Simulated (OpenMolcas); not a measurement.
## Single-point calculation, with input and output: GaHClO (part 1 of 2)

The run: single-point calculation of GaHClO, multiplicity 2, SMILES [O][GaH][Cl]. Method and program: CASSCF/ANO-R1, sfX2C (OpenMolcas 26.06).

The geometry comes from this level: PBE0-D4/def2-TZVP.

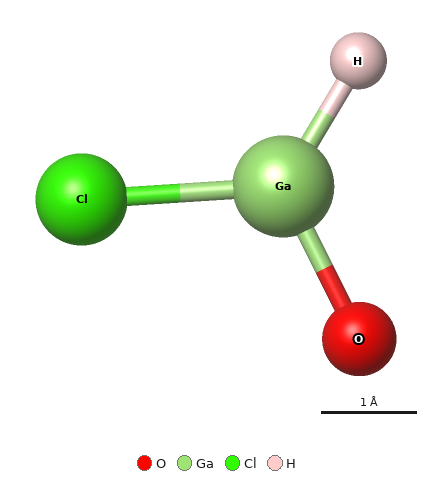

The structure (ball-and-stick view, seen at an oblique angle). Sticks mark near contacts.

Input
```
&GATEWAY
 COORD
 geom.xyz
 BASIS
 ANO-R0
 GROUP
 NoSym

&SEWARD

&RASSCF
 FILEORB
 $CurrDir/step1.RasOrb
 ALTER
 2
 1 23 28
 1 30 33
 SPIN
 2
 NACTEL
 3 0 0
 INACTIVE
 27
 RAS2
 3
 ORBLISTING
 Nothing
>>> COPY $Project.RunFile RUNFIL1
>>> COPY $Project.RasOrb INPORB

&GATEWAY
 COORD
 geom.xyz
 BASIS
 ANO-R1
 GROUP
 NoSym
 RICD

&SEWARD
>>> COPY $Project.RunFile RUNFIL2

&EXPBAS

&RASSCF
 FILEORB
 $Project.ExpOrb
 SPIN
 2
 NACTEL
 3 0 0
 INACTIVE
 27
 RAS2
 3
 ORBLISTING
 Nothing
```

File geom.xyz
```
4

O     -1.739800    -0.117700    -0.212200
Ga     0.030900     0.144300    -0.061200
Cl     1.050700    -1.557300     0.708800
H      0.713700     1.470500    -0.455700
```

Run as:
```bash
export MOLCAS_MEM=1860
pymolcas step2.input > step2.log
```

Log
```
--- Start Module: gateway ---

                                              &GATEWAY

                       available to each process: 1.9 GB of memory, 1 thread

++    Symmetry information:
      ---------------------

                    Character Table for C1

                             E
                    a        1  x, y, xy, Rz, z, xz, Ry, yz, Rx, I
--

++    Basis set information:
      ----------------------

      Basis set label: O.ANO-R...2S1P.

      Electronic valence basis set:
      ------------------
      Associated Effective Charge   8.000000 au
      Associated Actual Charge      8.000000 au
      Nuclear Model: Finite nucleus - Gaussian distribution
        Gaussian exponent, Xi/bohr**(-2):  5.86314E+08

      Shell  nPrim  nBasis  Cartesian Spherical Contaminant
         s      13       2        X
         p       8       1        X

      Basis set label: GA.ANO-R...4S3P1D.

      Electronic valence basis set:
      ------------------
      Associated Effective Charge  31.000000 au
      Associated Actual Charge     31.000000 au
      Nuclear Model: Finite nucleus - Gaussian distribution
        Gaussian exponent, Xi/bohr**(-2):  2.62670E+08

      Shell  nPrim  nBasis  Cartesian Spherical Contaminant
         s      20       4        X
         p      15       3        X
         d       9       1                 X

      Basis set label: CL.ANO-R...3S2P.

      Electronic valence basis set:
      ------------------
      Associated Effective Charge  17.000000 au
      Associated Actual Charge     17.000000 au
      Nuclear Model: Finite nucleus - Gaussian distribution
        Gaussian exponent, Xi/bohr**(-2):  3.84638E+08

      Shell  nPrim  nBasis  Cartesian Spherical Contaminant
         s      17       3        X
         p      11       2        X

      Basis set label: H.ANO-R...1S.

      Electronic valence basis set:
      ------------------
      Associated Effective Charge   1.000000 au
      Associated Actual Charge      1.000000 au
      Nuclear Model: Finite nucleus - Gaussian distribution
        Gaussian exponent, Xi/bohr**(-2):  2.12482E+09

      Shell  nPrim  nBasis  Cartesian Spherical Contaminant
         s       7       1        X
--

++    Molecular structure info:
      -------------------------

                    ************************************************
                    **** Cartesian Coordinates / bohr, angstrom ****
                    ************************************************

     Center  Label                x              y              z                     x              y              z
        1      O1              -3.287746      -0.222421      -0.401000             -1.739800      -0.117700      -0.212200
        2      GA2              0.058393       0.272687      -0.115651              0.030900       0.144300      -0.061200
        3      CL3              1.985535      -2.942870       1.339438              1.050700      -1.557300       0.708800
        4      H4               1.348698       2.778842      -0.861148              0.713700       1.470500      -0.455700

                    ***************************************
                    *    InterNuclear Distances / bohr    *
                    ***************************************

               1 O1            2 GA2           3 CL3           4 H4
    1 O1       0.000000
    2 GA2      3.394583        0.000000
    3 CL3      6.183645        4.021315        0.000000
    4 H4       5.542195        2.915727        6.163290        0.000000

                    *******************************************
                    *    InterNuclear Distances / angstrom    *
                    *******************************************

               1 O1            2 GA2           3 CL3           4 H4
    1 O1       0.000000
    2 GA2      1.796336        0.000000
    3 CL3      3.272244        2.127988        0.000000
    4 H4       2.932803        1.542936        3.261472        0.000000
--

            Nuclear Potential Energy            240.93645485 au

--- Stop Module: gateway /rc=_RC_ALL_IS_WELL_ ---

--- Start Module: seward ---

                                              &SEWARD

                       available to each process: 1.9 GB of memory, 1 thread

               SEWARD will generate:
                  Multipole Moment integrals up to order  2
                  Kinetic Energy integrals
                  Nuclear Attraction integrals (finite nuclei - Gaussian type)
                  One-Electron Hamiltonian integrals
                  Velocity integrals
                  Relativistic X2C integrals
                  Orbital angular momentum around (  0.1839  -0.7020   0.2613 )
                  Velocity quadrupole around (  0.1839  -0.7020   0.2613 )
                  Atomic mean-field integrals
                  Two-Electron Repulsion integrals

                   Integrals are discarded if absolute value <: 1.00E-14
                   Integral cutoff threshold is set to       <: 1.00E-16

            Nuclear Potential Energy            240.93645485 au

      Basis set specifications :
      Symmetry species         a
      Basis functions           33

--- Stop Module: seward /rc=_RC_ALL_IS_WELL_ ---
--- Module seward spent 3 seconds ---

--- Start Module: rasscf ---

                                              &RASSCF

                       available to each process: 1.9 GB of memory, 1 thread

      Header of the ONEINT file:
      --------------------------

      OrdInt status: non-squared

      Cartesian coordinates in angstrom:
      -----------------------------------------------------
      No.  Label        X            Y            Z
      -----------------------------------------------------
       1   O1        -1.73980000  -0.11770000  -0.21220000
       2   GA2        0.03090000   0.14430000  -0.06120000
       3   CL3        1.05070000  -1.55730000   0.70880000
       4   H4         0.71370000   1.47050000  -0.45570000
      -----------------------------------------------------
      Nuclear repulsion energy =  240.93645485

++    Wave function specifications:
      -----------------------------

      Number of closed shell electrons          54
      Number of electrons in active shells       3
      Max number of holes in RAS1 space          0
      Max nr of electrons in RAS3 space          0
      Number of inactive orbitals               27
      Number of active orbitals                  3
      Number of secondary orbitals               3
      Spin quantum number                      0.5
      State symmetry                             1
--

++    Orbital specifications:
      -----------------------

      Symmetry species                           1
                                                 a
      Frozen orbitals                            0
      Inactive orbitals                         27
      Active orbitals                            3
      RAS1 orbitals                              0
      RAS2 orbitals                              3
      RAS3 orbitals                              0
      Secondary orbitals                         3
      Deleted orbitals                           0
      Number of basis functions                 33
--

++    CI expansion specifications:
      ----------------------------

      Number of CSFs                             8
      Number of determinants                     9
      Number of root(s) required                 1
      Root chosen for geometry opt.              1
      CI root used                               1

      highest root included in the CI            1
      max. size of the explicit Hamiltonian      8
--

++    Optimization specifications:
      ----------------------------

      RASSCF algorithm: Conventional
      Maximum number of macro iterations       200
      Maximum number of SX iterations          100
      Threshold for RASSCF energy            1.000E-08
      Threshold for max MO rotation          1.000E-01
      Threshold for max BLB element          1.000E-04
      Level shift parameter                  5.000E-01
      Make Quasi-Newton update
--

      The MO-coefficients are taken from the file:
      step1.RasOrb
      Title: RASSCF canonical orbitals for CASPT2

      Total molecular charge    0.00

      Molecular orbitals exchanged:
        In symmetry  1 :  23  28
        In symmetry  1 :  30  33

      ************************************************************************************************************************
      *                                            Wave function control section                                             *
      ************************************************************************************************************************

                                         RASSCF iterations: Energy and convergence statistics
                                         ----------------------------------------------------

          iter iter root      energy       change     param      element    value   shift minimum  type update hh:mm:ss
 Nr of preliminary CI iterations:   1
      Total energies have been shifted. Add                -2000.00 au
        1   1    6    1  -478.40288604    0.00E+00   1.62E-01*  28  31 1  2.17E-04*  0.29   0.00    SX    NO    0:00:00
        2   1    5    1  -478.40304456   -1.59E-04*  2.17E-01*  30  31 1  3.18E-04*  0.29   0.00    SX    NO    0:00:00
        3   1    6    1  -478.40350487   -4.60E-04*  3.22E-01*  30  31 1  9.44E-04*  0.29   0.00    SX    NO    0:00:00
        4   1    6    1  -478.40561667   -2.11E-03*  1.99E-01*  30  31 1  2.09E-03*  0.29   0.00    SX    NO    0:00:00
        5   1    7    1  -478.40752789   -1.91E-03* -2.17E-01*  23  30 1 -1.82E-03*  0.30   1.93    QN   YES    0:00:00
        6   1    6    1  -478.40873093   -1.20E-03* -7.67E-02   28  31 1  3.00E-03*  0.30   1.16    QN   YES    0:00:00
        7   1    6    1  -478.40897617   -2.45E-04* -1.94E-01*  23  30 1  2.34E-03*  0.30   2.50    QN   YES    0:00:00
        8   1    6    1  -478.40950319   -5.27E-04* -2.36E-01*  23  30 1  3.61E-03*  0.29   2.27    QN   YES    0:00:00
        9   1    7    1  -478.41020276   -7.00E-04* -1.84E-01*  26  30 1  4.99E-03*  0.29   2.50    LS   YES    0:00:00
       10   1   10    1  -478.41084299   -6.40E-04* -3.66E-01*  21  30 1  7.21E-03*  0.28   2.50    QN   YES    0:00:00
       11   1   12    1  -478.41127149   -4.29E-04* -1.07E-01*  23  30 1 -1.94E-02*  0.28   0.75    QN   YES    0:00:00
       12   1   12    1  -478.41149924   -2.28E-04* -4.88E-02   21  30 1  1.38E-02*  0.28   1.17    QN   YES    0:00:00
       13   1   15    1  -478.41130636    1.93E-04* -9.66E-02   23  30 1 -1.69E-02*  0.28  -0.50    SX   YES    0:00:00
       14   1   12    1  -478.41588948   -4.58E-03*  2.89E-01*  21  30 1  1.20E-02*  0.27   2.50    QN   YES    0:00:00
       15   1    9    1  -478.41900014   -3.11E-03* -1.27E-01*  23  30 1  2.20E-02*  0.29   0.68    QN   YES    0:00:00
       16   1   19    1  -478.41810154    8.99E-04*  8.53E-02   26  30 1  1.37E-02*  0.28   0.25    SX   YES    0:00:00
       17   1    7    1  -478.42106284   -2.96E-03*  1.92E-01*  26  30 1  9.66E-03*  0.28   2.50    QN   YES    0:00:00
       18   1    8    1  -478.42523027   -4.17E-03*  6.39E-02   26  30 1 -5.03E-03*  0.27   1.17    QN   YES    0:00:00
       19   1    7    1  -478.42557724   -3.47E-04* -2.17E-02   26  30 1 -6.33E-03*  0.28   1.06    QN   YES    0:00:00
       20   1    7    1  -478.42570588   -1.29E-04*  1.40E-02   23  30 1 -4.90E-03*  0.28   1.28    QN   YES    0:00:00
       21   1    7    1  -478.42578140   -7.55E-05*  2.66E-03   23  30 1 -2.08E-03*  0.28   1.13    QN   YES    0:00:00
       22   1    6    1  -478.42579468   -1.33E-05*  1.83E-03   25  33 1  9.63E-04*  0.28   1.22    QN   YES    0:00:00
       23   1    6    1  -478.42580018   -5.50E-06* -1.67E-03   26  30 1  6.44E-04*  0.28   1.02    QN   YES    0:00:00
       24   1    6    1  -478.42580123   -1.05E-06* -1.83E-03   27  33 1 -3.64E-04*  0.28   1.55    QN   YES    0:00:00
       25   1    6    1  -478.42580163   -4.01E-07* -9.99E-04   26  30 1 -3.25E-04*  0.28   0.67    QN   YES    0:00:00
       26   1    5    1  -478.42580184   -2.10E-07*  1.20E-04   27  33 1 -2.23E-04*  0.28   0.78    QN   YES    0:00:00
       27   1    5    1  -478.42580191   -6.97E-08*  1.79E-04   27  33 1 -7.43E-05   0.28   2.50    LS   YES    0:00:00
       28   1    5    1  -478.42580194   -2.61E-08* -1.09E-04   21  32 1  5.93E-05   0.28   0.77    QN   YES    0:00:00
       29   1    5    1  -478.42580194   -6.05E-09  -4.59E-05   25  33 1  4.67E-05   0.28   0.64    QN   YES    0:00:00
      Convergence after 29 iterations
       30   1    5    1  -478.42580195   -4.86E-09  -4.59E-05   23  30 1  1.43E-05   0.28   0.64    QN   YES    0:00:00

      ************************************************************************************************************************
                                                      Wave function printout:
                       occupation of active orbitals, and spin coupling of open shells (u,d: Spin up or down)
      ************************************************************************************************************************

      Note: transformation to natural orbitals
      has been made, which may change the order of the CSFs.

      printout of CI-coefficients larger than  0.05 for root  1
      energy=   -2478.425802
      conf/sym  111     Coeff  Weight
             1  2u0  -0.98399 0.96823
             4  udu   0.07263 0.00527
             8  0u2  -0.15726 0.02473

      Natural orbitals and occupation numbers for root  1
      sym 1:   1.943498   0.999993   0.056508

      ************************************************************************************************************************
      *                                                    Final results                                                     *
      ************************************************************************************************************************

++    Final optimization conditions:
      ------------------------------

      Average CI energy                           -2478.42580195
      RASSCF energy for state  1                  -2478.42580195
      Super-CI energy                                -0.00000000
      RASSCF energy change                           -0.00000000
      Max change in MO coefficients              -6.071E-05
      Max non-diagonal density matrix element    -4.593E-05
      Maximum BLB matrix element                  1.429E-05
      (orbital pair  23,  30 in symmetry   1)
      Norm of electronic gradient            3.199E-05
--

      Final state energy(ies):
      ------------------------

::    RASSCF root number  1 Total energy:  -2478.42580195
      Von Neumann Entropy (Root   1) =  0.68556

      Mulliken population analysis for root number:  1
      -----------------------------------------------

++    Molecular charges:
      ------------------

      Mulliken charges per centre
      ---------------------------

                O1      GA2     CL3     H4
      Total    8.1492 30.2867 17.2607  1.3034

      N-E     -0.1492  0.7133 -0.2607 -0.3034

      Total electronic charge=   57.000000

      Total            charge=   -0.000000
--

      Expectation values of various properties for root number:  1
      -----------------------------------------------------------

++    Molecular properties:
      ---------------------

      Charge (e):
                      =   -0.0000
      Dipole Moment (debye):
      Origin of the operator (angstrom)=    0.0973   -0.3715    0.1383
                   X= -1.5068E+00               Y= -4.6802E-01               Z= -3.6411E-02           Total=  1.5782E+00
      Quadrupole Moment (debye*angstrom):
      Origin of the operator (angstrom)=    0.0973   -0.3715    0.1383
                  XX= -4.0900E+01              XY= -1.3806E+00              XZ= -2.7564E-01              YY= -4.3669E+01
                  YZ=  2.9076E+00              ZZ= -3.6383E+01
      In traceless form (debye*angstrom)
                  XX= -8.7442E-01              XY= -2.0709E+00              XZ= -4.1346E-01              YY= -5.0276E+00
                  YZ=  4.3614E+00              ZZ=  5.9021E+00
--

      Mulliken spin population analysis for root number:  1
      ---------------------------------------------------

++    Molecular charges:
      ------------------

      Mulliken spin population per centre
      ---------------------------

                O1      GA2     CL3     H4
      Total    1.0461 -0.0485  0.0035 -0.0012

      Total electronic spin=    1.000000
--

      LoProp population analysis for root number:  1
      -----------------------------------------------

++    LoProp analysis:
      ----------------

++    Static properties:
      ------------------

      LoProp Charges per center

                   O1       GA2      CL3      H4
      Nuclear      8.0000  31.0000  17.0000   1.0000
      Electronic  -8.0710 -30.5820 -17.1408  -1.2061

      Total       -0.0710   0.4180  -0.1408  -0.2061
--

      Natural Bond Order analysis for root number:  1
```

Time and hardware: the OpenMolcas run behind this (4 atoms in its input) took 22 s of wall time on one thread of AMD EPYC 7R43 (Zen 3). The host was shared with other jobs.
